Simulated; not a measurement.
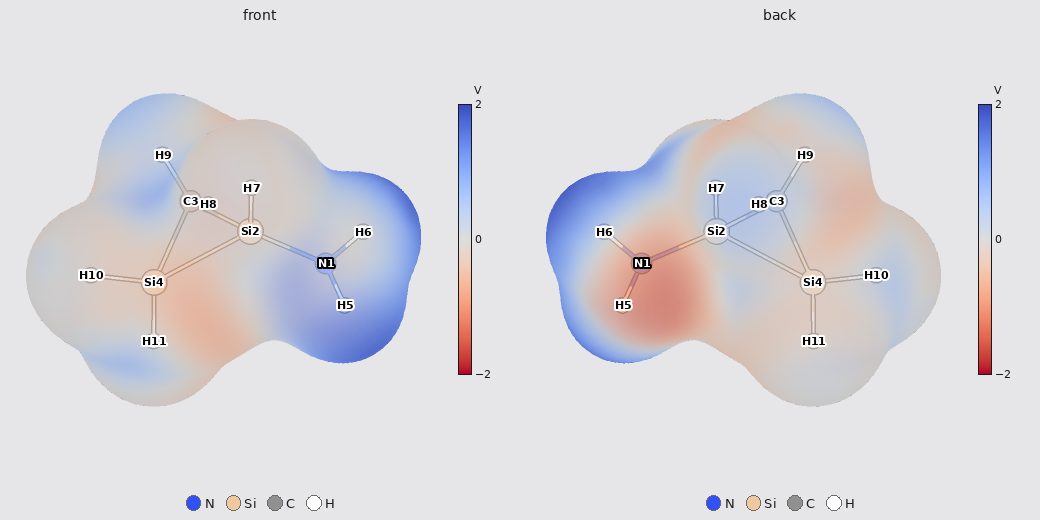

Figure 1: CH7NSi2 (SMILES N[SiH]1C[SiH2]1). The molecular electrostatic potential painted on the density surface at 0.002 e/bohr³, seen from the front and from behind; the colour scale runs from red (negative) to blue (positive).

These are results of RKS r2SCAN/def2-SVP, not measurements.

| atom | x (Å) | y (Å) | z (Å) |
| --- | --- | --- | --- |
| N | -1.3940 | 1.2991 | -0.6189 |
| Si | 0.2123 | 0.7756 | -0.2475 |
| C | 0.3462 | -0.4750 | 1.1722 |
| Si | 0.7130 | -1.4177 | -0.4585 |
| H | -1.6702 | 1.3943 | -1.5915 |
| H | -1.8347 | 2.0185 | -0.0507 |
| H | 1.3124 | 1.7894 | -0.2531 |
| H | -0.5923 | -0.7490 | 1.6757 |
| H | 1.1709 | -0.3670 | 1.8909 |
| H | 2.1109 | -1.9036 | -0.6329 |
| H | -0.3093 | -2.4217 | -0.8650 |

Question: Where is the surface potential most negative and most positive?

Answer: The most negative region (about −1.2 V, or −28 kcal/mol for a unit charge) lies over N1, the most positive (about +1.7 V, or +39 kcal/mol for a unit charge) over H5 and H6. N1 is a likely acceptor of a hydrogen bond.

Run time: the r2SCAN/def2-SVP relaxation behind this (11 atoms in its input) needed 78 s (wall time) on 2 threads of Arm Neoverse N1, with a peak memory of 0.16 GiB. The host was shared with other jobs. The program was a development build.
